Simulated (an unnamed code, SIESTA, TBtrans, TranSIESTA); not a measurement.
# Green-function transport: Au chain with one Pt atom in line (relaxed at zero bias, lead layers held), part 3 of 4

A study of how the conductance of Au chain with one Pt atom in line (relaxed at zero bias, lead layers held) changes with the level of theory. The current runs along the third cell vector; the first and last atoms are layers of the leads.

SIESTA 5.4.2, the unnamed code, TranSIESTA 5.4.2 and TBtrans 5.4.2; PBE, numerical atomic orbitals (DZP), PseudoDojo norm-conserving files converted to PSML; other levels are named step by step (the session's first sound run).

So far. Step 4 (Bulk run of the lead): SIESTA lists orbital radii in bohr. The longest on the lead's atoms, 6.13 bohr, is 3.24 Å, so two such orbitals overlap up to 6.49 Å; the nearest atoms of layers two apart are 10.40 Å apart. The projectors of the pseudopotentials let the Hamiltonian reach a little farther than the overlap. Step 5 (Self-consistent junction, 0 V, case PBE, DZP): The open region is not held to a fixed charge; it ends 0.0026 electron over neutrality, which is small.

## Step 6: T(E) at 0 V, case PBE, DZP

This step: PBE, numerical atomic orbitals (DZP), PseudoDojo norm-conserving files converted to PSML; open system by non-equilibrium Green functions (TBtrans 5.4.2).

With the Hamiltonian fixed, the transmission follows on an energy grid along the real axis; no further self-consistency is needed.

Contents of TBT.fdf:

```
TS.Voltage 0 eV
%block TBT.k
  1 0 0 0.0
  0 1 0 0.0
  0 0 1 0.0
%endblock TBT.k
%block TBT.Contour.line
  from -2.0125 eV to 2.0125 eV
  delta 0.025 eV
  method mid-rule
%endblock TBT.Contour.line
TBT.T.Bulk true
TBT.DOS.Gf true
TBT.T.Eig 3
TBT.Elecs.Eta 0.0001 eV
TBT.DOS.A true
TBT.Current.Orb true
%include DEV.fdf
```

The run is started by

```console
$ OMP_NUM_THREADS=1 mpirun -n 2 tbtrans TBT.fdf > dzp.tbt0.out
```

The log of the run:

```text
[set-up: chosen lines alone; mixer, timer, moment and ruler lines and repeats of a warning are left out throughout]
                           *  WELCOME TO TBtrans  *
reinit: Reading from file TBT.fdf
reinit: System Label: DEV
tbt: Number of transport k-points = 1
tbt: Electronic temperature (reference)             =  300.0000 K
tbt: No applied bias
tbt:           >> Electrodes <<
tbt: >> Left
tbt:   Chemical shift                               =    0.000000 eV
tbt:   Electronic temperature                       =  300.000000 K
tbt:   Electrode self-energy imaginary Eta          =  0.1000E-03 eV
tbt: >> Right
tbt:   Chemical shift                               =    0.000000 eV
tbt:   Electronic temperature                       =  300.000000 K
tbt:   Electrode self-energy imaginary Eta          =  0.1000E-03 eV
ts:              >> TBtrans contour <<
 Left principal cell is perfect!
 Right principal cell is perfect!
Region (5): [A]-device
  [ 4 -- 8 ]
  [ 1 -- 3 ]
  [ 4 -- 5 ]
  [ 9 -- 11 ]
  [ 7 -- 8 ]
Region (4): [TRI] device region
tbt: Estimated file size of DEV.TBT.nc: 3.866 MB
[...]
Currents (ensure entire Fermi function window):
Left -> Right, V [V] / I [A]:  0.00000     V /  0.00000     A
Left -> Right, V [V] / P [W]:  0.00000     V /  0.00000     W
```

Numbers from this step:

- transmission at the Fermi level: 0.7573
- open channels of the lead: 0.9996
- conductance: 0.8878 G₀
- thermopower: 14.19 μV/K

One spin. Transmission against energy, zero at the Fermi level:

```tsv
energy (eV)	transmission
-2.0000	2.01
-1.7500	1.83
-1.5000	1.62
-1.3500	1.75
-1.2500	1.07
-1.0750	1.65
-1.0000	1.37
-0.7500	1.80
-0.5000	1.83
-0.2500	1.91
-0.2000	1.93
0.0000	0.757
0.2500	0.978
0.5000	0.988
0.7500	0.990
1.0000	0.991
1.2500	0.990
1.5000	0.990
1.7500	0.990
2.0000	0.989
```

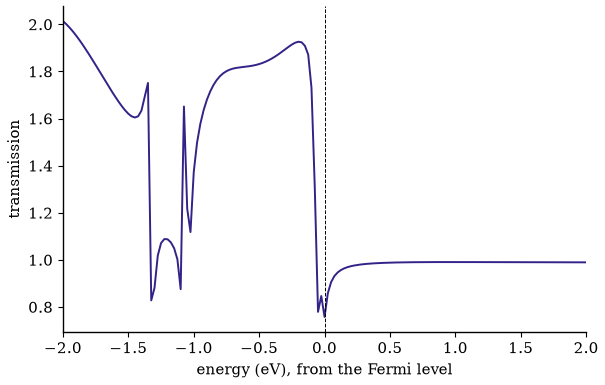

Transmission, plotted against energy.

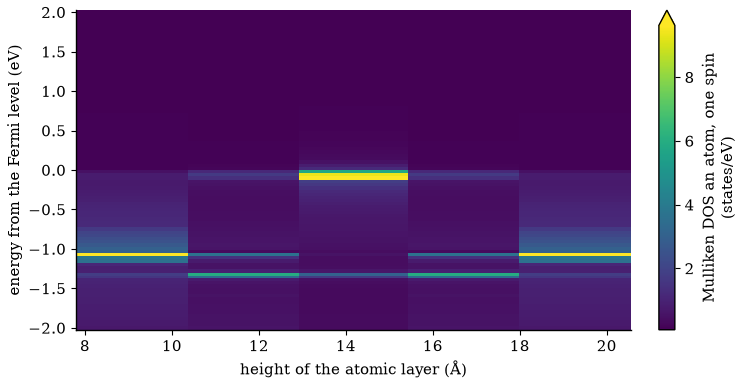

Mulliken DOS an atom, one spin over height of the atomic layer and energy from the Fermi level.

One spin. The open channels of the lead by energy, zero at the Fermi level:

```tsv
energy (eV)	open channels of the lead
-2.000	3.00
-1.800	3.00
-1.600	3.00
-1.400	3.00
-1.200	3.00
-1.000	5.99
-0.800	5.99
-0.600	4.00
-0.400	4.00
-0.200	4.00
0.000	1.000
0.200	1.000
0.400	1.000
0.600	1.000
0.800	1.000
1.000	1.000
1.200	1.000
1.400	1.000
1.600	1.000
1.800	1.000
2.000	1.000
```

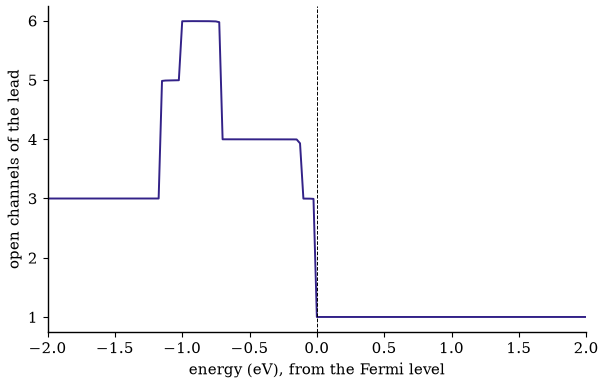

Open channels of the lead against energy.

The density of states, device has structure finer than the step of the table below, so its rows give means over 0.25 eV, whole bins alone (the curve runs from -2 to 2 eV). Peaks (eV: height): -1.325: 18.6, -1.075: 27.7, -0.100: 51.0.

One spin; device region. The density of states, device by energy, zero at the Fermi level; means over each step:

```tsv
energy (eV)	density of states, device (states/eV)
-1.75	2.98
-1.50	3.54
-1.25	7.12
-1.00	9.76
-0.75	4.90
-0.50	3.67
-0.25	3.87
0.00	9.76
0.25	0.772
0.50	0.595
0.75	0.512
1.00	0.462
1.25	0.427
1.50	0.403
1.75	0.386
```

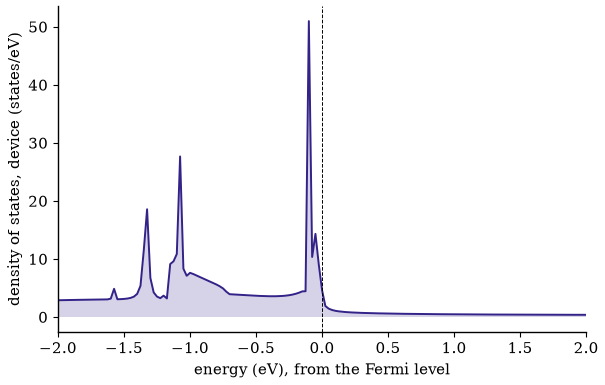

Density of states, device against energy.

Table of eigenchannel transmission by energy, zero at the Fermi level:

```tsv
energy (eV)	channel 1	channel 2	channel 3
-2.000	0.858	0.578	0.578
-1.500	0.779	0.420	0.420
-1.000	0.608	0.326	0.326
-0.500	0.990	0.360	0.360
0.000	0.757	2.0e-4	2.0e-4
0.500	0.988	2.3e-11	2.3e-11
1.000	0.991	9.0e-13	9.0e-13
1.500	0.990	1.7e-13	1.7e-13
2.000	0.989	7.4e-14	7.4e-14
```

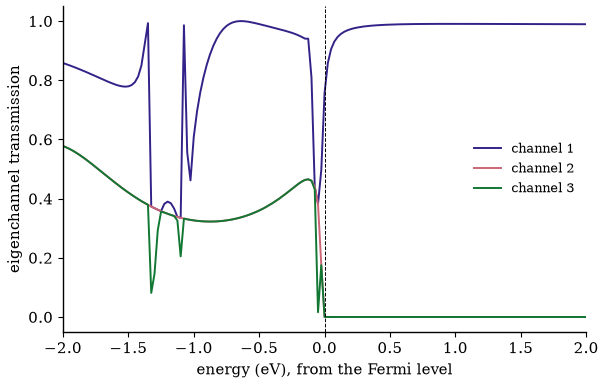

Eigenchannel transmission against energy.

The conductance is 0.888 G0. That is a thermal mean; T at the Fermi level itself gives 0.757 G0. By hand: With G0 = 2e²/h = 77.48 µS, G = 0.888 × 77.48 µS = 68.8 µS, a resistance of 14.5 kΩ.

## Step 7: The junction at zero bias, case periodic cell

This step: PBE, numerical atomic orbitals (DZP), PseudoDojo norm-conserving files converted to PSML; periodic run of the junction (SIESTA 5.4.2).

Changed here: periodic cell. A periodic run needs no contour and no self-energies in its cycle; at zero bias it agrees with the open one where the leads screen well.

Contents of DEV.fdf:

```
SystemLabel DEV
NumberOfAtoms 11
NumberOfSpecies 2
%block ChemicalSpeciesLabel
  1 79 Au
  2 78 Pt
%endblock ChemicalSpeciesLabel
LatticeConstant 1.0 Ang
%block LatticeVectors
  9.000000 0.000000 0.000000
  0.000000 9.000000 0.000000
  0.000000 0.000000 28.353200
%endblock LatticeVectors
AtomicCoordinatesFormat Ang
%block AtomicCoordinatesAndAtomicSpecies
  4.500000 4.500000 1.300000 1
  4.500000 4.500000 3.900000 1
  4.500000 4.500000 6.500000 1
  4.500000 4.500000 9.081425 1
  4.500000 4.500000 11.658057 1
  4.500000 4.500000 14.176600 2
  4.500000 4.500000 16.695143 1
  4.500000 4.500000 19.271775 1
  4.500000 4.500000 21.853200 1
  4.500000 4.500000 24.453200 1
  4.500000 4.500000 27.053200 1
%endblock AtomicCoordinatesAndAtomicSpecies
XC.Functional GGA
XC.Authors PBE
PAO.BasisSize DZP
PAO.EnergyShift 0.01 Ry
PAO.SplitNorm 0.15
Mesh.Cutoff 300 Ry
ElectronicTemperature 300 K
Spin non-polarized
MaxSCFIterations 200
SCF.MustConverge true
SCF.DM.Tolerance 0.0001
SCF.H.Tolerance 0.001 eV
SCF.Mixer.Method Pulay
SCF.Mixer.Weight 0.1
SCF.Mixer.History 10
WriteMullikenPop 1
%block kgrid.MonkhorstPack
  1 0 0 0.0
  0 1 0 0.0
  0 0 6 0.0
%endblock kgrid.MonkhorstPack
%block TS.Elecs
  Left
  Right
%endblock TS.Elecs
%block TS.Elec.Left
  HS ELEC.TSHS
  DM-init bulk
  chemical-potential Left
  semi-inf-direction -A3
  electrode-position 1
  bulk true
  Eta 0.0001 eV
  Out-of-core true
  tbt.Out-of-core false
%endblock TS.Elec.Left
%block TS.Elec.Right
  HS ELEC.TSHS
  DM-init bulk
  chemical-potential Right
  semi-inf-direction +A3
  electrode-position end -1
  bulk true
  Eta 0.0001 eV
  Out-of-core true
  tbt.Out-of-core false
%endblock TS.Elec.Right
%block TS.ChemPots
  Left
  Right
%endblock TS.ChemPots
%block TS.ChemPot.Left
  mu V/2
  contour.eq
    begin
      C-Left
      T-Left
    end
%endblock TS.ChemPot.Left
%block TS.Contour.C-Left
  part circle
  from -130.0 eV + V/2 to -10 kT + V/2
  points 40
  method g-legendre
%endblock TS.Contour.C-Left
%block TS.Contour.T-Left
  part tail
  from prev to inf
  points 10
  method g-fermi
%endblock TS.Contour.T-Left
%block TS.ChemPot.Right
  mu -V/2
  contour.eq
    begin
      C-Right
      T-Right
    end
%endblock TS.ChemPot.Right
%block TS.Contour.C-Right
  part circle
  from -130.0 eV - V/2 to -10 kT - V/2
  points 40
  method g-legendre
%endblock TS.Contour.C-Right
%block TS.Contour.T-Right
  part tail
  from prev to inf
  points 10
  method g-fermi
%endblock TS.Contour.T-Right
TS.Elecs.Neglect.Principal true
TS.Contours.Eq.Pole 2.5 eV
%block TS.Contours.nEq
  neq
%endblock TS.Contours.nEq
%block TS.Contour.nEq.neq
  part line
  from -|V|/2 - 5 kT to |V|/2 + 5 kT
  delta 0.02 eV
  method mid-rule
%endblock TS.Contour.nEq.neq
SaveElectrostaticPotential true
DM.UseSaveDM true
SolutionMethod diagon
TS.HS.Save true
```

The run is started by

```console
$ OMP_NUM_THREADS=1 mpirun -n 2 siesta DEV.fdf > periodic.scf0.out
```

The log of the run:

```text
[...]
initatomlists: Number of atoms, orbitals, and projectors:     11   209   282
siesta: k-grid: Number of k-points = 4
Attempting to read DM from file... Failed...
InitMesh: MESH = 96 x 96 x 300 = 2764800
[...]
iscf     Eharris(eV)        E_KS(eV)     FreeEng(eV)     dDmax    Ef(eV) dHmax(eV)
[...]
scf:   18   -43837.070995   -43837.070867   -43837.171014  0.000663 -5.182818  0.001935
   scf:   19   -43837.071044   -43837.070958   -43837.171011  0.000496 -5.183110  0.010499
   scf:   20   -43837.070869   -43837.070914   -43837.171014  0.000221 -5.183135  0.002397
   scf:   21   -43837.070883   -43837.070899   -43837.171015  0.000077 -5.183208  0.000517
[...]
SCF Convergence by DM+H criterion
max |DM_out - DM_in|         :     0.0000773754
max |H_out - H_in|      (eV) :     0.0005165717
SCF cycle converged after 21 iterations
siesta:         Total =  -43837.070899
siesta:         Fermi =      -5.183208
dhscf: Vacuum level (max, mean) =    0.231467    0.196717 eV
Job completed
```

Counted from each run's Fermi level, the end layer's on-site energies lie 0.034 eV from those of the bulk electrode, a small step on average.

## Step 8: Transmission at zero bias, case periodic cell

This step: PBE, numerical atomic orbitals (DZP), PseudoDojo norm-conserving files converted to PSML; Hamiltonian of the periodic cell between leads' self-energies (TBtrans 5.4.2).

TBT.fdf: that of step 6 with these lines changed.

```diff
@@ -1,2 +1,3 @@
 TS.Voltage 0 eV
+TBT.HS DEV.TSHS
 %block TBT.k
```

The run is started by

```console
$ OMP_NUM_THREADS=1 mpirun -n 2 tbtrans TBT.fdf > periodic.tbt0.out
```

The log of the run:

```text
[set-up: chosen lines alone; mixer, timer, moment and ruler lines and repeats of a warning are left out throughout]
                           *  WELCOME TO TBtrans  *
reinit: Reading from file TBT.fdf
reinit: System Label: DEV
tbt: Number of transport k-points = 1
tbt: Electronic temperature (reference)             =  300.0000 K
tbt: No applied bias
tbt:           >> Electrodes <<
tbt: >> Left
tbt:   Chemical shift                               =    0.000000 eV
tbt:   Electronic temperature                       =  300.000000 K
[...]
tbt:   Chemical shift                               =    0.000000 eV
tbt:   Electronic temperature                       =  300.000000 K
tbt:   Electrode self-energy imaginary Eta          =  0.1000E-03 eV
ts:              >> TBtrans contour <<
 Left principal cell is perfect!
 Right principal cell is perfect!
Region (5): [A]-device
  [ 4 -- 8 ]
  [ 1 -- 3 ]
  [ 4 -- 5 ]
  [ 9 -- 11 ]
  [ 7 -- 8 ]
Region (4): [TRI] device region
tbt: Estimated file size of DEV.TBT.nc: 3.866 MB
[...]
Currents (ensure entire Fermi function window):
Left -> Right, V [V] / I [A]:  0.00000     V /  0.00000     A
Left -> Right, V [V] / P [W]:  0.00000     V /  0.00000     W
```

One spin. Table of transmission by energy, zero at the Fermi level:

```tsv
energy (eV)	transmission
-2.0000	2.06
-1.7500	1.85
-1.5000	1.62
-1.3500	1.73
-1.2500	1.04
-1.2000	1.09
-1.0750	1.65
-1.0000	1.38
-0.7500	1.83
-0.5000	1.84
-0.2500	1.90
0.0000	0.695
0.2500	0.969
0.5000	0.982
0.7500	0.986
1.0000	0.989
1.2500	0.990
1.5000	0.992
1.7500	0.993
2.0000	0.993
```

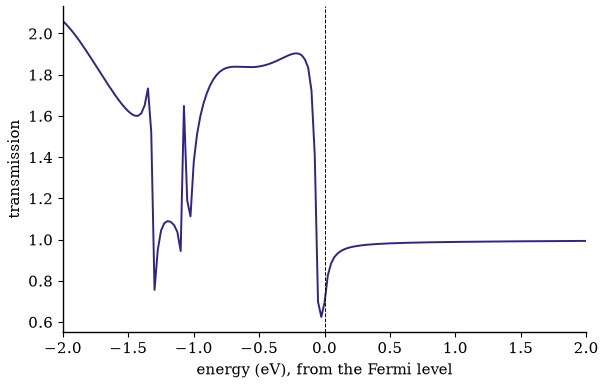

Transmission, plotted against energy.

The conductance is 0.816 G0, 8.1 % under that of the case PBE, DZP. That is a thermal mean; T at the Fermi level itself gives 0.695 G0.

## Step 9: Self-consistent junction, 0 V, case energy shift 0.02 Ry

This step: PBE, numerical atomic orbitals (DZP), PseudoDojo norm-conserving files converted to PSML; open system by non-equilibrium Green functions (TranSIESTA 5.4.2).

Changed here: energy shift 0.02 Ry. The energy shift sets how far the orbitals reach: a smaller one gives longer tails, which matter for tunnelling. The electrode was run again at this level first.

DEV.fdf: that of step 7 with these lines changed.

```diff
@@ -30,3 +30,3 @@
 PAO.BasisSize DZP
-PAO.EnergyShift 0.01 Ry
+PAO.EnergyShift 0.02 Ry
 PAO.SplitNorm 0.15
@@ -37,4 +37,6 @@
 SCF.MustConverge true
-SCF.DM.Tolerance 0.0001
-SCF.H.Tolerance 0.001 eV
+SCF.DM.Tolerance 0.002
+SCF.H.Tolerance 0.03 eV
+TS.SCF.DM.Tolerance 0.0001
+TS.SCF.H.Tolerance 2.205e-04 Ry
 SCF.Mixer.Method Pulay
@@ -131,3 +133,5 @@
 DM.UseSaveDM true
-SolutionMethod diagon
-TS.HS.Save true
+SolutionMethod transiesta
+TS.Voltage 0 eV
+TS.SCF.dQ.Converge false
+TS.Contours.nEq.Eta 0.005 eV
```

The run is started by

```console
$ OMP_NUM_THREADS=1 mpirun -n 2 siesta DEV.fdf > short.scf0.out
```

The log of the run:

```text
[...]
initatomlists: Number of atoms, orbitals, and projectors:     11   209   282
siesta: k-grid: Number of k-points = 4
ts: Voltage                                         =    0.0000 Volts
Attempting to read DM, EDM from TSDE file... Failed...
Attempting to read DM from file... Failed...
InitMesh: MESH = 96 x 96 x 300 = 2764800
[...]
iscf     Eharris(eV)        E_KS(eV)     FreeEng(eV)     dDmax    Ef(eV) dHmax(eV)
[...]
ts-scf:   58   -51240.295376   -51240.294660   -51240.294660  0.000069 -4.496277  0.022298
[...]
ts-q:    93.548    56.558     0.448    56.558     0.448  0.245E-02
ts-scf:   61   -51240.300596   -51240.299718   -51240.299718  0.000084 -4.496277  0.000020
[...]
SCF Convergence by DM+H criterion
max |DM_out - DM_in|         :     0.0000843769
max |H_out - H_in|      (eV) :     0.0000201267
     Q(TS) - Q(dev)          :     0.0024511995
SCF cycle converged after 61 iterations
Total charge                  [Q]  :    208.00245
Excess charge                [dQ]  :  2.45120E-03
siesta:         Total =  -43815.449805
siesta:         Fermi =      -4.496277
dhscf: Vacuum level (max, mean) =    0.105723    0.089006 eV
Job completed
```

The open region is not held to a fixed charge; it ends 0.0024 electron over neutrality, which is small.

## Step 10: T(E) at 0 V, case energy shift 0.02 Ry

This step: PBE, numerical atomic orbitals (DZP), PseudoDojo norm-conserving files converted to PSML; open system by non-equilibrium Green functions (TBtrans 5.4.2).

TBT.fdf: that of step 8 with these lines changed.

```diff
@@ -1,3 +1,2 @@
 TS.Voltage 0 eV
-TBT.HS DEV.TSHS
 %block TBT.k
```

The run is started by

```console
$ OMP_NUM_THREADS=1 mpirun -n 2 tbtrans TBT.fdf > short.tbt0.out
```

The log of the run:

```text
[set-up: chosen lines alone; mixer, timer, moment and ruler lines and repeats of a warning are left out throughout]
                           *  WELCOME TO TBtrans  *
reinit: Reading from file TBT.fdf
reinit: System Label: DEV
tbt: Number of transport k-points = 1
tbt: Electronic temperature (reference)             =  300.0000 K
tbt: No applied bias
tbt:           >> Electrodes <<
tbt: >> Left
tbt:   Chemical shift                               =    0.000000 eV
tbt:   Electronic temperature                       =  300.000000 K
[...]
tbt:   Chemical shift                               =    0.000000 eV
tbt:   Electronic temperature                       =  300.000000 K
tbt:   Electrode self-energy imaginary Eta          =  0.1000E-03 eV
ts:              >> TBtrans contour <<
 Left principal cell is perfect!
 Right principal cell is perfect!
Region (5): [A]-device
  [ 4 -- 8 ]
  [ 1 -- 3 ]
  [ 4 -- 5 ]
  [ 9 -- 11 ]
  [ 7 -- 8 ]
Region (4): [TRI] device region
tbt: Estimated file size of DEV.TBT.nc: 3.615 MB
[...]
Currents (ensure entire Fermi function window):
Left -> Right, V [V] / I [A]:  0.00000     V /  0.00000     A
Left -> Right, V [V] / P [W]:  0.00000     V /  0.00000     W
```

One spin. Transmission against energy, zero at the Fermi level:

```tsv
energy (eV)	transmission
-2.000	2.08
-1.800	1.98
-1.600	1.81
-1.400	1.82
-1.275	1.25
-1.200	1.19
-1.125	1.74
-1.000	1.68
-0.800	1.91
-0.600	1.90
-0.400	1.95
-0.225	2.02
-0.200	2.01
-0.050	1.90
0.000	1.37
0.200	0.983
0.400	0.989
0.600	0.992
0.800	0.992
1.000	0.992
1.200	0.992
1.400	0.992
1.600	0.992
1.800	0.992
2.000	0.992
```

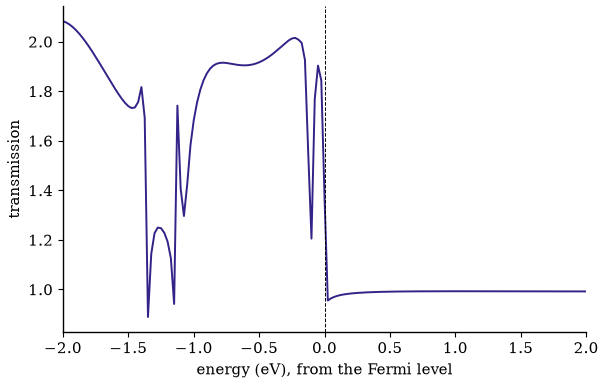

Transmission, plotted against energy.

The conductance is 1.38 G0, 1.5 times that of the case PBE, DZP.

## Step 11: Self-consistent junction, 0 V, case basis TZP

This step: PBE, numerical atomic orbitals (TZP), PseudoDojo norm-conserving files converted to PSML; open system by non-equilibrium Green functions (TranSIESTA 5.4.2).

Changed here: basis TZP. A smaller basis is cheaper as a rule and a larger one more complete; the conductance shows what that is worth. The electrode was run again at this level first.

DEV.fdf: that of step 9 with these lines changed.

```diff
@@ -29,4 +29,4 @@
 XC.Authors PBE
-PAO.BasisSize DZP
-PAO.EnergyShift 0.02 Ry
+PAO.BasisSize TZP
+PAO.EnergyShift 0.01 Ry
 PAO.SplitNorm 0.15
```

The run is started by

```console
$ OMP_NUM_THREADS=1 mpirun -n 2 siesta DEV.fdf > tzp.scf0.out
```

The log of the run:

```text
[...]
initatomlists: Number of atoms, orbitals, and projectors:     11   275   282
siesta: k-grid: Number of k-points = 4
ts: Voltage                                         =    0.0000 Volts
Attempting to read DM, EDM from TSDE file... Failed...
Attempting to read DM from file... Failed...
InitMesh: MESH = 96 x 96 x 300 = 2764800
[...]
iscf     Eharris(eV)        E_KS(eV)     FreeEng(eV)     dDmax    Ef(eV) dHmax(eV)
[...]
ts-scf:   17   -51227.013001   -51227.006873   -51227.006873  0.000262 -5.291033  0.006295
[...]
ts-q:    93.556    56.551     0.450    56.551     0.450  0.636E-02
ts-scf:   20   -51227.005723   -51227.005334   -51227.005334  0.000024 -5.291033  0.001316
[...]
SCF Convergence by DM+H criterion
max |DM_out - DM_in|         :     0.0000239932
max |H_out - H_in|      (eV) :     0.0013155914
     Q(TS) - Q(dev)          :     0.0063551945
SCF cycle converged after 20 iterations
Total charge                  [Q]  :    208.00636
Excess charge                [dQ]  :  6.35519E-03
siesta:         Total =  -43838.070284
siesta:         Fermi =      -5.291033
dhscf: Vacuum level (max, mean) =    0.101854    0.067822 eV
Job completed
```

The open region is not held to a fixed charge; it ends 0.0064 electron over neutrality, which is small.

## Step 12: Transmission at zero bias, case basis TZP

This step: PBE, numerical atomic orbitals (TZP), PseudoDojo norm-conserving files converted to PSML; open system by non-equilibrium Green functions (TBtrans 5.4.2).

TBT.fdf is that of step 10.

The run is started by

```console
$ OMP_NUM_THREADS=1 mpirun -n 2 tbtrans TBT.fdf > tzp.tbt0.out
```

The log of the run:

```text
[set-up: chosen lines alone; mixer, timer, moment and ruler lines and repeats of a warning are left out throughout]
                           *  WELCOME TO TBtrans  *
reinit: Reading from file TBT.fdf
reinit: System Label: DEV
tbt: Number of transport k-points = 1
tbt: Electronic temperature (reference)             =  300.0000 K
tbt: No applied bias
tbt:           >> Electrodes <<
tbt: >> Left
tbt:   Chemical shift                               =    0.000000 eV
tbt:   Electronic temperature                       =  300.000000 K
[...]
tbt:   Chemical shift                               =    0.000000 eV
tbt:   Electronic temperature                       =  300.000000 K
tbt:   Electrode self-energy imaginary Eta          =  0.1000E-03 eV
ts:              >> TBtrans contour <<
 Left principal cell is perfect!
 Right principal cell is perfect!
Region (5): [A]-device
  [ 4 -- 8 ]
  [ 1 -- 3 ]
  [ 4 -- 5 ]
  [ 9 -- 11 ]
  [ 7 -- 8 ]
Region (3): [TRI] device region
tbt: Estimated file size of DEV.TBT.nc: 6.818 MB
[...]
Currents (ensure entire Fermi function window):
Left -> Right, V [V] / I [A]:  0.00000     V /  0.00000     A
Left -> Right, V [V] / P [W]:  0.00000     V /  0.00000     W
```

One spin. Transmission against energy, zero at the Fermi level:

```tsv
energy (eV)	transmission
-2.000	2.02
-1.800	1.89
-1.600	1.72
-1.400	1.63
-1.350	1.75
-1.200	1.13
-1.050	1.33
-1.000	1.35
-0.800	1.80
-0.600	1.84
-0.400	1.86
-0.200	1.92
-0.025	1.03
0.000	0.787
0.200	0.973
0.400	0.985
0.600	0.988
0.800	0.989
1.000	0.989
1.200	0.989
1.400	0.988
1.600	0.988
1.800	0.988
2.000	0.988
```

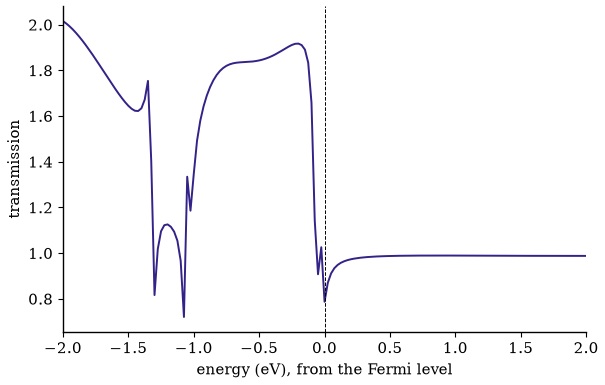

Transmission against energy.

The conductance is 0.936 G0, 5.4 % over that of the case PBE, DZP. That is a thermal mean; T at the Fermi level itself gives 0.787 G0.

(Continued in part 4 of 4.)

[Logs are printed without paths, hosts, clocks, repeated set-up lines and the standing remarks that a program may print on its own settings, such as how far it seeks lower states.]

[Hosts, paths, dates, database ids (printed as entryN), source tags and the programs' standing remarks are cut or masked in the printed files.]

[The hand estimate by Mott's formula is printed only where it lies within 25 % of the full integral.]
